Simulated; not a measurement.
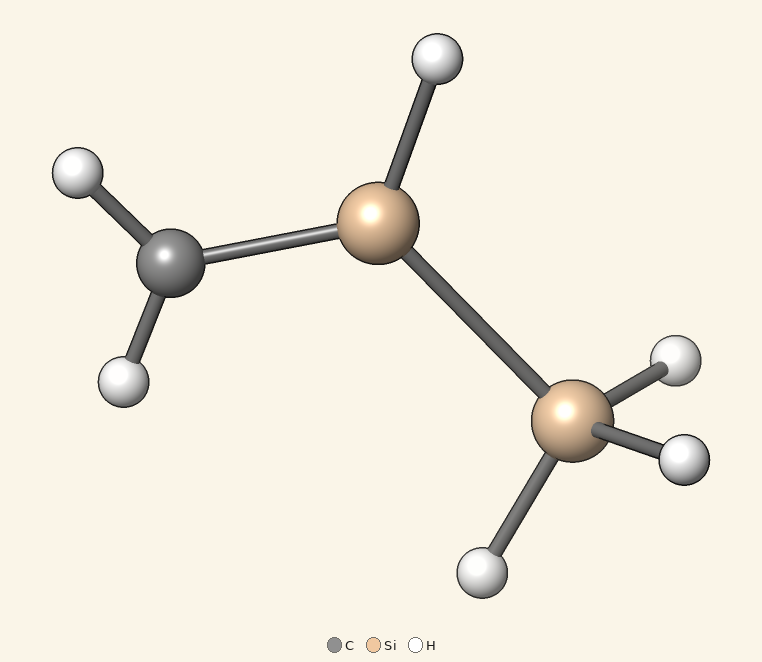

A ball-and-stick model of a molecule. Every bond is drawn as one stick, whatever its order.

The geometry was computed by an optimisation with PBE0-D4/def2-TZVP. No frequency run is at hand to confirm it as a minimum.

**Which formula does it have?**

CH6Si2, 9 atoms: 1 carbon, 6 hydrogen and 2 silicon.

**How many bonds of each kind are drawn?**

4 Si–H, 2 C–H, 1 C–Si, 1 Si–Si. Sticks follow a distance rule.

The parts below concern this one geometry. Atoms keep their numbers from picture to picture.

**Geometry**

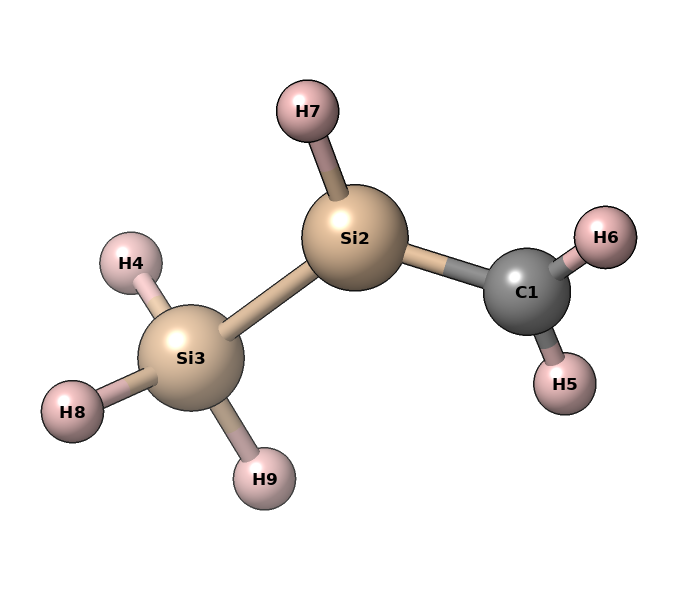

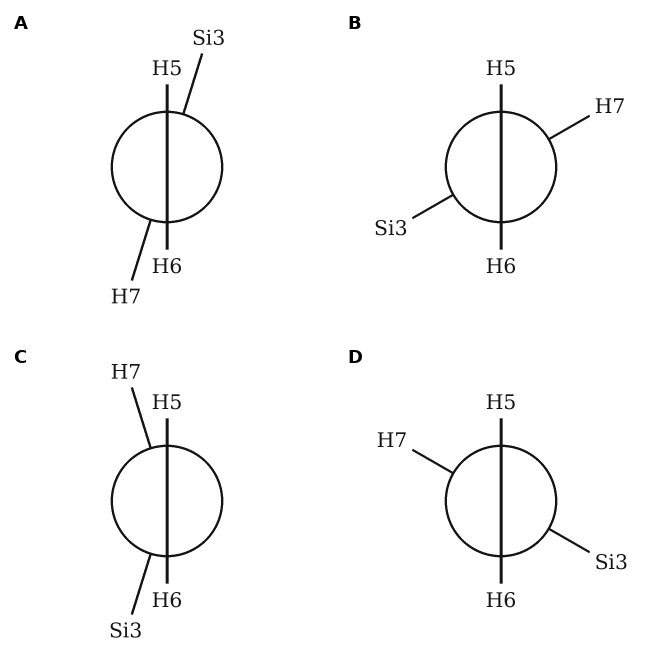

Distant atoms are faded towards the background colour. Bonds that would overlap in a projection are set slightly apart. No frequency run is at hand to confirm it as a minimum.

**Which Newman projection shows the view along C1–Si2, with C1 in front?**

A. The torsion angle H5–C1–Si2–Si3 is 0°, synperiplanar (eclipsed).

**Charges**

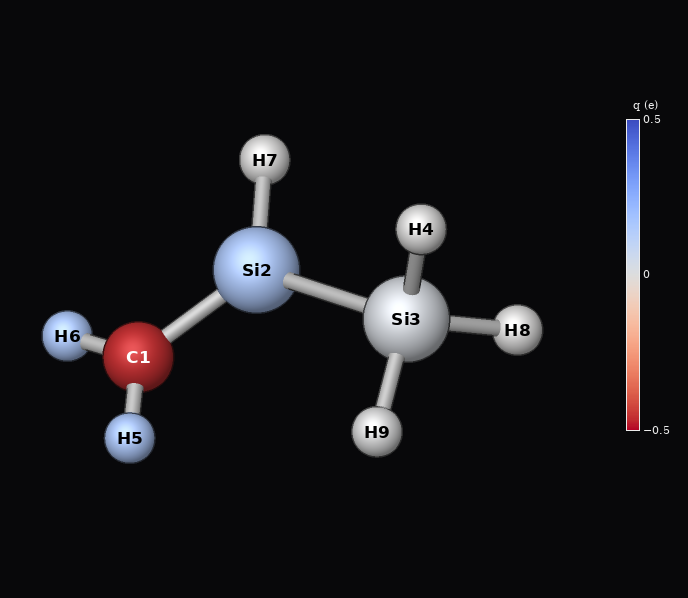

Atoms are coloured by their Mulliken charges. No frequency run is at hand to confirm it as a minimum. Level of theory: RKS PBE0-D4/def2-TZVP.

**Which atom carries the highest charge (most positive or least negative)?**

H5, H6 (0.15 e).

**And the lowest?**

C1 (−0.45 e).

List the Mulliken charges.

```
atom  value (e)
  C1      −0.45
 Si2       0.14
 Si3       0.02
  H4       0.00
  H5       0.15
  H6       0.15
  H7       0.00
  H8       0.00
  H9       0.00
```

**Dipole moment**

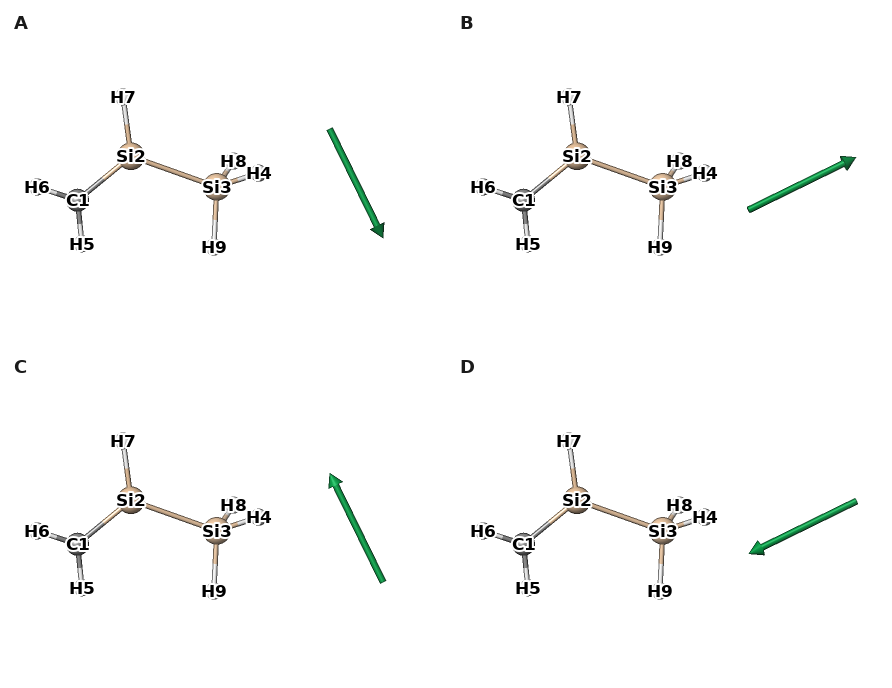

The same molecule four times, each with an arrow. No frequency run is at hand to confirm it as a minimum. Properties computed with RKS PBE0-D4/def2-TZVP.

**Which arrow points along the dipole moment, from the negative to the positive end?**

B. The dipole moment is 0.71 D; it points from the side of H6 to the side of H4, H8 (the outermost atoms at the two ends).

**Electronic properties**

No frequency run is at hand to confirm it as a minimum. Method: RKS PBE0-D4/def2-TZVPP.

Computed properties:

- HOMO energy (Kohn–Sham orbital): −6.62 eV
- LUMO energy (Kohn–Sham orbital): −1.54 eV
- HOMO–LUMO gap: 5.08 eV
- dispersion correction: −15.0 kJ/mol

Mulliken values depend strongly on the basis set and can even reverse the polarity of a bond.

Wall time of the runs with 9 atoms in the input: PBE0-D4/def2-TZVPP, 2.9 s; PBE0-D4/def2-TZVP, 22 s. They ran on 2 threads of Arm Neoverse V1. Launch command: `dft run in.yaml --threads 2 --pin off --events-out ev --progress --plain --max-ram 4352MiB`. Each time covers all that its run computed. The hosts were shared with other jobs. The program was a development build.
